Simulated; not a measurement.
**Zr3B2Br3: a trial structure relaxed**

Aim: relax a trial structure of Zr3B2Br3 and see where it ends.

Computed with an electronic-structure code (DFT PBE, scalar-relativistic, plane waves, PAW, unless a step's input says otherwise).

### 1 The system as given

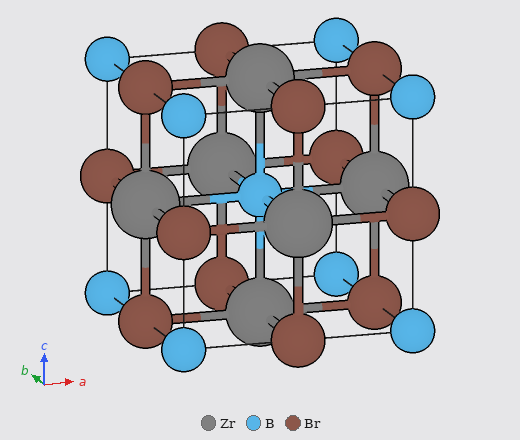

The starting structure, seen slightly off an axis (zirconium grey, boron blue, bromine brown). Atoms on the faces are drawn again on the opposite ones.

Coordinates:

```cif
data_structure
_symmetry_space_group_name_H-M 'Pm-3m'
_symmetry_Int_Tables_number 221
_cell_length_a 4.6679
_cell_length_b 4.6679
_cell_length_c 4.6679
_cell_angle_alpha 90.000
_cell_angle_beta 90.000
_cell_angle_gamma 90.000
_cell_volume 101.71
loop_
_atom_site_label
_atom_site_type_symbol
_atom_site_symmetry_multiplicity
_atom_site_Wyckoff_symbol
_atom_site_fract_x
_atom_site_fract_y
_atom_site_fract_z
_atom_site_occupancy
Zr1 Zr 3 c 0.00000 0.50000 0.50000 1
B1 B 1 a 0.00000 0.00000 0.00000 1
B2 B 1 b 0.50000 0.50000 0.50000 1
Br1 Br 3 d 0.50000 0.00000 0.00000 1
```

A structure generator made this guess: random cell by space group and Wyckoff sites (Pm-3m, No. 221). Lengths come from tabulated atomic sizes and are only a guess.

### 2 Probe: one point on a coarse mesh

Contents of input.yaml:

```yaml
crystal:
  lattice:
    - [4.66787309, 0.0, 0.0]
    - [0.0, 4.66787309, 0.0]
    - [0.0, 0.0, 4.66787309]
  atoms:
    - { symbol: Zr, position: [0.0, 0.5, 0.5] }
    - { symbol: Zr, position: [0.5, 0.0, 0.5] }
    - { symbol: Zr, position: [0.5, 0.5, 0.0] }
    - { symbol: B, position: [0.0, 0.0, 0.0] }
    - { symbol: B, position: [0.5, 0.5, 0.5] }
    - { symbol: Br, position: [0.5, 0.0, 0.0] }
    - { symbol: Br, position: [0.0, 0.5, 0.0] }
    - { symbol: Br, position: [0.0, 0.0, 0.5] }
basis:
  ecutwfc: 420
kpoints:
  mp_grid: { grid: [4, 4, 4] }
hamiltonian:
  xc: pbe
scf:
  occupations: { method: gaussian, width: 0.1 }
  lower_state_search: "off"
output:
  forces: true
  stress: true
  eigenvalues: true
```

Started as:

```sh
dft run input.yaml --threads 1 --pin off --max-ram 2048MiB --backend cpu --events-out ev --progress --plain --runs-dir out
```

The log of the run, cut to the lines that bear on the results:

```text
[...]
SCF converged after 7 iterations
Free energy (F): -21200.885002 eV
[...]
E sigma→0 (E₀):  -21200.874288 eV
Entropy (-TS):   -0.021428 eV (-2.678 meV/atom)
Fermi energy:    18.680240 eV
[...]
--- Forces (eV/Å), atoms counted from 1 ---
  atom   1  Zr     0.00000000    -0.00000000    -0.00000000
  atom   2  Zr     0.00000000    -0.00000000    -0.00000000
  atom   3  Zr     0.00000000     0.00000000     0.00000000
  atom   4  B     -0.00000000    -0.00000000     0.00000000
  atom   5  B      0.00000000    -0.00000000     0.00000000
  atom   6  Br    -0.00000000     0.00000000     0.00000000
  atom   7  Br     0.00000000     0.00000000     0.00000000
  atom   8  Br    -0.00000000    -0.00000000     0.00000000
[...]
--- Stress (GPa, compression-positive) ---
       88.561996       0.000000       0.000000
        0.000000      88.561996       0.000000
        0.000000       0.000000      88.561996
  P = ⅓ Tr σ = 88.5620 GPa (885.620 kbar)
--- Band table (eV; the first three rows and the last of 10) ---
[...]
```

Run time: 2.9 s. Hardware: 1 thread of Arm Neoverse V2, shared host; peak memory 0.35 GiB.

From the probe: pressure 88.6 GPa, largest force 0.00 eV/Å, gap on this mesh none (metal). A cheap, loose relaxation comes first.

(Part 1 of 3 ends here.)
